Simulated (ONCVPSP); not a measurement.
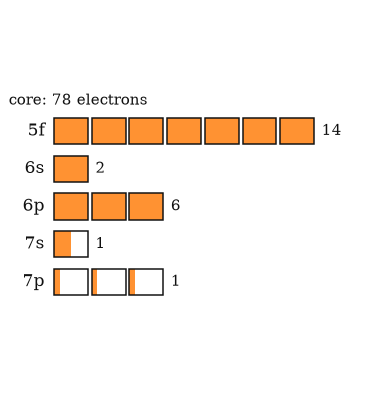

Fig. 1: The valence shells of the reference configuration: a box for each of the 2l + 1 orbitals, shaded by the share of the shell that is filled, with the electron count at the right. The shells are those of the unaltered input.

Run report: No, pseudopotential generation

- system: nobelium (No, Z = 102), core [Xe] 4f14 5d10, reference valence 5f14 6s2 6p6 7s1 7p1, valence charge 24. (This line and the method describe the unaltered input from which the odd one was made.)
- method: ONCV potential, PBEsol, scalar-relativistic, made with ONCVPSP 4.0.1

### Input
```
# ATOM AND REFERENCE CONFIGURATION
# atsym  z   nc   nv     iexc    psfile
  No 102.00   13    5  -116133      upf
#
#   n    l    f
    1    0    2.00
    2    0    2.00
    2    1    6.00
    3    0    2.00
    3    1    6.00
    3    2   10.00
    4    0    2.00
    4    1    6.00
    4    2   10.00
    4    3   14.00
    5    0    2.00
    5    1    6.00
    5    2   10.00
    5    3   14.00
    6    0    2.00
    6    1    6.00
    7    0    1.00
    7    1    1.00
#
# PSEUDOPOTENTIAL AND OPTIMIZATION
# lmax
    3
#
#   l,   rc,      ep,       ncon, nbas, qcut
    0    1.80    0.00    5   10    6.70
    1    2.40    0.00    4    7    6.40
    2    2.60    0.36    3    6    1.00
    3    1.10    0.00    4    9   15.70
#
# LOCAL POTENTIAL
# lloc, lpopt,  rc(5),   dvloc0
    4    5    0.95    6.00
#
# VANDERBILT-KLEINMAN-BYLANDER PROJECTORs
# l, nproj, debl
    0    2    3.20
    1    3    2.80
    2    1    0.90
    3    2    1.70
#
# MODEL CORE CHARGE
# icmod, fcfact, rcfact
    0    0.00    0.00
#
# LOG DERIVATIVE ANALYSIS
# epsh1, epsh2, depsh
   -4.00    5.00    0.02
#
# OUTPUT GRID
# rlmax, drl
    6.00    0.01
#
# TEST CONFIGURATIONS
# ncnf
    4
# nvcnf
#   n    l    f
    5
    5    3   14.00
    6    0    2.00
    6    1    6.00
    7    0    2.00
    7    1    0.00
#
    5
    5    3   14.00
    6    0    2.00
    6    1    6.00
    7    0    1.00
    7    1    0.00
#
    5
    5    3   14.00
    6    0    2.00
    6    1    6.00
    7    0    0.00
    7    1    0.00
#
    5
    5    3   14.00
    6    0    2.00
    6    1    6.00
    7    0    0.00
    7    1    2.00
#
```

Hardware: 1 CPU thread, shared host.

Run as:
```bash
oncvpsp.x < No.dat > No.out
```

### The program's output (extracts)
```
ONCVPSP  (Optimized Norm-Conservinng Vanderbilt PSeudopotential)
scalar-relativistic version 4.0.1

#   n    l    f        energy (Ha)
    1    0    2.00    -5.5282043E+03
    2    0    2.00    -1.0770505E+03
    2    1    6.00    -8.5450470E+02
    3    0    2.00    -2.8044962E+02
    3    1    6.00    -2.2018460E+02
    3    2   10.00    -1.7671456E+02
    4    0    2.00    -7.5485170E+01
    4    1    6.00    -5.5927154E+01
    4    2   10.00    -3.9363822E+01
    4    3   14.00    -2.2824381E+01
    5    0    2.00    -1.7490968E+01
    5    1    6.00    -1.1183513E+01
    5    2   10.00    -5.4581238E+00
    5    3   14.00    -2.9021623E-01
    6    0    2.00    -2.4342409E+00
    6    1    6.00    -1.0211649E+00
    7    0    1.00    -1.9824958E-01
    7    1    1.00    -6.0520237E-02

Reference configufation results
  iterations    39
  all-electron total energy (Ha)   -3.65839326D+04

Begin loop to  construct optimized pseudo wave functions
and semi-local pseudopoentials for all angular momenta

Calculating optimized projector #   1

 for l=   0

    Fraction of norm inside rc  0.928534
    Optimizing pswf for qcut=   6.71 a_B^-1,  ecut=  22.50 Ha
    Residual kinetic energy error=  4.80D-05 Ha

    Energy error per electron        Cutoff
         Ha          eV             Ha
         0.01000     0.27211       14.80
         0.00100     0.02721       18.42
         0.00010     0.00272       21.55
         0.00001     0.00027       73.93

Calculating optimized projector #   2

 for l=   0

    Fraction of norm inside rc  0.046148
    Optimizing pswf for qcut=   6.71 a_B^-1,  ecut=  22.50 Ha
    Residual kinetic energy error=  1.38D-05 Ha

    Energy error per electron        Cutoff
         Ha          eV             Ha
         0.01000     0.27211       11.39
         0.00100     0.02721       16.22
         0.00010     0.00272       19.78
         0.00001     0.00027       24.03

   Wellstate for l =  1  n =  9
     eigenvalue =   2.7395
     asymptotic potential =   3.2395
     half-point radius =  4.3572

Calculating optimized projector #   1

 for l=   1

    Fraction of norm inside rc  0.927661
    Optimizing pswf for qcut=   6.41 a_B^-1,  ecut=  20.52 Ha
    Residual kinetic energy error=  5.10D-08 Ha

    Energy error per electron        Cutoff
         Ha          eV             Ha
         0.01000     0.27211        5.27
         0.00100     0.02721        6.95
         0.00010     0.00272       12.01
         0.00001     0.00027       15.29

Calculating optimized projector #   2

 for l=   1

    Fraction of norm inside rc  0.025178
    Optimizing pswf for qcut=   6.41 a_B^-1,  ecut=  20.52 Ha
    Residual kinetic energy error=  1.97D-08 Ha

    Energy error per electron        Cutoff
         Ha          eV             Ha
         0.01000     0.27211        3.26
         0.00100     0.02721        5.09
         0.00010     0.00272        7.81
         0.00001     0.00027       14.17

Calculating optimized projector #   3

 for l=   1

    Fraction of norm inside rc  0.153797
    Optimizing pswf for qcut=   6.41 a_B^-1,  ecut=  20.52 Ha
    Residual kinetic energy error=  7.84D-06 Ha

    Energy error per electron        Cutoff
         Ha          eV             Ha
         0.01000     0.27211        6.52
         0.00100     0.02721       14.67
         0.00010     0.00272       17.98
         0.00001     0.00027       20.33

WARNING wellstate: moderately localized bound state found for n= 6 l=  2
WARNING scattering state with energy  0.05000000
WARNING will be used for the first projector

   Wellstate for l =  2  n =  7
     eigenvalue =   0.0500
     asymptotic potential =   0.5500
     half-point radius = 22.2998

Calculating optimized projector #   1

 for l=   2

    Fraction of norm inside rc  0.094858
    Optimizing pswf for qcut=   1.00 a_B^-1,  ecut=   0.50 Ha
    Residual kinetic energy error=  1.47D-01 Ha

    Energy error per electron        Cutoff
         Ha          eV             Ha
         0.01000     0.27211        3.09
         0.00100     0.02721        9.66
         0.00010     0.00272       19.84
         0.00001     0.00027       37.34

   Wellstate for l =  3  n =  6
     eigenvalue =   1.4098
     asymptotic potential =   1.9098
     half-point radius =  2.9553

Calculating optimized projector #   1

 for l=   3

    Fraction of norm inside rc  0.632219
    Optimizing pswf for qcut=  15.70 a_B^-1,  ecut= 123.20 Ha
    Residual kinetic energy error=  7.38D-07 Ha

    Energy error per electron        Cutoff
         Ha          eV             Ha
         0.01000     0.27211       75.96
         0.00100     0.02721       91.21
         0.00010     0.00272      103.33
         0.00001     0.00027      112.84

Calculating optimized projector #   2

 for l=   3

    Fraction of norm inside rc  0.081106
    Optimizing pswf for qcut=  15.70 a_B^-1,  ecut= 123.20 Ha
    Residual kinetic energy error=  2.59D-07 Ha

    Energy error per electron        Cutoff
         Ha          eV             Ha
         0.01000     0.27211       65.62
         0.00100     0.02721       83.55
         0.00010     0.00272       98.01
         0.00001     0.00027      109.44

Construct Vanderbilt / Kleinmman-Bylander projectors

B matrix Hermiticity error, ll=   0
   1   2    2.8885E-04

  Orthonormal projector coefficients  1.7799E+01  1.8605E+00

B matrix Hermiticity error, ll=   1
   1   2    5.2904E-05
   1   3    4.2131E-04
   2   3   -7.9622E-05

  Orthonormal projector coefficients  1.5706E+01  2.4796E+00  3.0423E-01

B matrix Hermiticity error, ll=   3
   1   2    4.4824E-04

  Orthonormal projector coefficients -8.4654E+00 -2.7437E+00

Pseudoatom total energy -204.415144

Diagnostic tests using Vanderbilt-Kleinman-Bylander pseudopotentials
  1 or more projectors used as specified by nproj input data

   l    rcore       rmatch      e in        delta e   norm test  slope test

   0   1.8106834   1.8656597  -2.4342409   0.0000037   1.0002220   1.0002179
   0   1.8106834   1.8656597  -0.1982496   0.0000036   1.0000468   1.0000376

   1   2.4129348   2.4861967  -1.0211649   0.0000002   1.0001316   1.0001324
   1   2.4129348   2.4861967  -0.0605202   0.0000007   1.0000218   1.0000196
   1   2.4129348   2.4861967   2.7394798   0.0000848   1.0001918   1.0001918

   2   2.6080706   2.6872572   0.0500000  -0.0001391   0.9999959   0.9999959

   3   1.1020724   1.1355337  -0.2902162  -0.0000299   1.0003170   1.0002203
   3   1.1020724   1.1355337   1.4097838  -0.0001645   1.0007313   1.0007313

 Testing for bound ghosts
   n   l    E NL Schr. Eq   E Basis Diag.   E Cutoff

       0                      -10.751170    137.06  WARNING - GHOST(-)
   1   0       -2.434237       -2.434235    137.06
   2   0       -0.198246       -0.139958    137.06

   2   1       -1.021165       -1.021144     52.28
   3   1       -0.060520       -0.003971     52.28

   3   2       -0.057465       -0.048027     18.00

   4   3       -0.290246       -0.281982    406.22

 Testing for highly-localized positive-energy ghosts
       l    <radius>/rc     E Basis Diag.   E Cutoff

       1        0.176811        2.485290     52.28  WARNING - GHOST(+)

       2        0.332119        1.032222     18.00  WARNING - GHOST(+)

Test configuration 0

   n   l     f        eae           eps        diff
   1   0  2.0000-5528.20432374
   2   0  2.0000-1077.05049686
   2   1  6.0000 -854.50470369
   3   0  2.0000 -280.44961740
   3   1  6.0000 -220.18459801
   3   2 10.0000 -176.71455762
   4   0  2.0000  -75.48517047
   4   1  6.0000  -55.92715411
   4   2 10.0000  -39.36382194
   4   3 14.0000  -22.82438054
   5   0  2.0000  -17.49096777
   5   1  6.0000  -11.18351254
   5   2 10.0000   -5.45812379
   5   3 14.0000   -0.29021623   -0.29024608   -2.99D-05
   6   0  2.0000   -2.43424094   -2.43423729    3.65D-06
   6   1  6.0000   -1.02116493   -1.02116472    2.10D-07
   7   0  1.0000   -0.19824958   -0.19824601    3.57D-06
   7   1  1.0000   -0.06052024   -0.06051956    6.77D-07

    Total energies and differences
      AE_ref= -3.65839326D+04  AE_tst= -3.65839326D+04  dif=  0.00D+00
      PS_ref= -2.04415144D+02  PS_tst= -2.04415144D+02  dif= -2.84D-14
      PSP excitation error=  2.84D-14

Test configuration 1

   n   l     f        eae           eps        diff
   1   0  2.0000-5528.12757170
   2   0  2.0000-1076.97434237
   2   1  6.0000 -854.42856887
   3   0  2.0000 -280.37394504
   3   1  6.0000 -220.10893311
   3   2 10.0000 -176.63887985
   4   0  2.0000  -75.40936600
   4   1  6.0000  -55.85133166
   4   2 10.0000  -39.28800234
   4   3 14.0000  -22.74862039
   5   0  2.0000  -17.41502345
   5   1  6.0000  -11.10741570
   5   2 10.0000   -5.38176275
   5   3 14.0000   -0.21332626   -0.21342121   -9.49D-05
   6   0  2.0000   -2.35590598   -2.35595641   -5.04D-05
   6   1  6.0000   -0.94359502   -0.94374371   -1.49D-04
   7   0  2.0000   -0.15275598   -0.15274739    8.59D-06

    Total energies and differences
      AE_ref= -3.65839326D+04  AE_tst= -3.65840640D+04  dif= -1.31D-01
      PS_ref= -2.04415144D+02  PS_tst= -2.04546627D+02  dif= -1.31D-01
      PSP excitation error=  1.06D-04

Test configuration 2

   n   l     f        eae           eps        diff
   1   0  2.0000-5528.38645377
   2   0  2.0000-1077.23234421
   2   1  6.0000 -854.68656757
   3   0  2.0000 -280.63118717
   3   1  6.0000 -220.36616549
   3   2 10.0000 -176.89612928
   4   0  2.0000  -75.66671997
   4   1  6.0000  -56.10870620
   4   2 10.0000  -39.54537036
   4   3 14.0000  -23.00590642
   5   0  2.0000  -17.67248881
   5   1  6.0000  -11.36507629
   5   2 10.0000   -5.63975876
   5   3 14.0000   -0.47189210   -0.47199379   -1.02D-04
   6   0  2.0000   -2.61605982   -2.61609587   -3.61D-05
   6   1  6.0000   -1.20297187   -1.20299691   -2.50D-05
   7   0  1.0000   -0.35929402   -0.35928343    1.06D-05

    Total energies and differences
      AE_ref= -3.65839326D+04  AE_tst= -3.65838103D+04  dif=  1.22D-01
      PS_ref= -2.04415144D+02  PS_tst= -2.04292784D+02  dif=  1.22D-01
      PSP excitation error= -8.00D-05

Test configuration 3

   n   l     f        eae           eps        diff
   1   0  2.0000-5528.68566871
   2   0  2.0000-1077.53006487
   2   1  6.0000 -854.98427787
   3   0  2.0000 -280.92764687
   3   1  6.0000 -220.66260776
   3   2 10.0000 -177.19259966
   4   0  2.0000  -75.96335785
   4   1  6.0000  -56.40537446
   4   2 10.0000  -39.84202607
   4   3 14.0000  -23.30242762
   5   0  2.0000  -17.96927260
   5   1  6.0000  -11.66215678
   5   2 10.0000   -5.93733777
   5   3 14.0000   -0.76991086   -0.76999396   -8.31D-05
   6   0  2.0000   -2.91651274   -2.91650440    8.34D-06
   6   1  6.0000   -1.50073939   -1.50056095    1.78D-04

    Total energies and differences
      AE_ref= -3.65839326D+04  AE_tst= -3.65833384D+04  dif=  5.94D-01
      PS_ref= -2.04415144D+02  PS_tst= -2.03820556D+02  dif=  5.95D-01
      PSP excitation error= -4.16D-04

Test configuration 4

   n   l     f        eae           eps        diff
   1   0  2.0000-5528.27204842
   2   0  2.0000-1077.11757160
   2   1  6.0000 -854.57175084
   3   0  2.0000 -280.51618515
   3   1  6.0000 -220.25115726
   3   2 10.0000 -176.78113086
   4   0  2.0000  -75.55189612
   4   1  6.0000  -55.99389955
   4   2 10.0000  -39.43056445
   4   3 14.0000  -22.89105839
   5   0  2.0000  -17.55785489
   5   1  6.0000  -11.25056266
   5   2 10.0000   -5.52545233
   5   3 14.0000   -0.35800066   -0.35794368    5.70D-05
   6   0  2.0000   -2.50359671   -2.50352895    6.78D-05
   6   1  6.0000   -1.08924420   -1.08908032    1.64D-04
   7   1  2.0000   -0.08412845   -0.08412576    2.69D-06

    Total energies and differences
      AE_ref= -3.65839326D+04  AE_tst= -3.65837889D+04  dif=  1.44D-01
      PS_ref= -2.04415144D+02  PS_tst= -2.04271283D+02  dif=  1.44D-01
      PSP excitation error= -1.30D-04
```

### Outcome

- outcome: generated, with a ghost state
- ghost flags of the generator: 1 GHOST(-), 2 GHOST(+)
- largest excitation error printed: 11 meV
- wall time: 7.1 s

### What is odd here

This input holds a deliberate oddity: qcut of l = 2 set to 1.00. The program ran to the end. The all-electron atom is untouched: its total energy equals that from the unaltered input (−36583.9326 Ha). The pseudo-atom's energy and ghost flags in the reference configuration are also those from the unaltered input, so the oddity leaves no trace there. The unaltered input has a GHOST(-) flag too. The potential has a bound ghost state, so it can't be used as it stands. Warnings of the program, in the generation or the tests: wellstate: moderately localized bound state found for n= 6 l= 2.
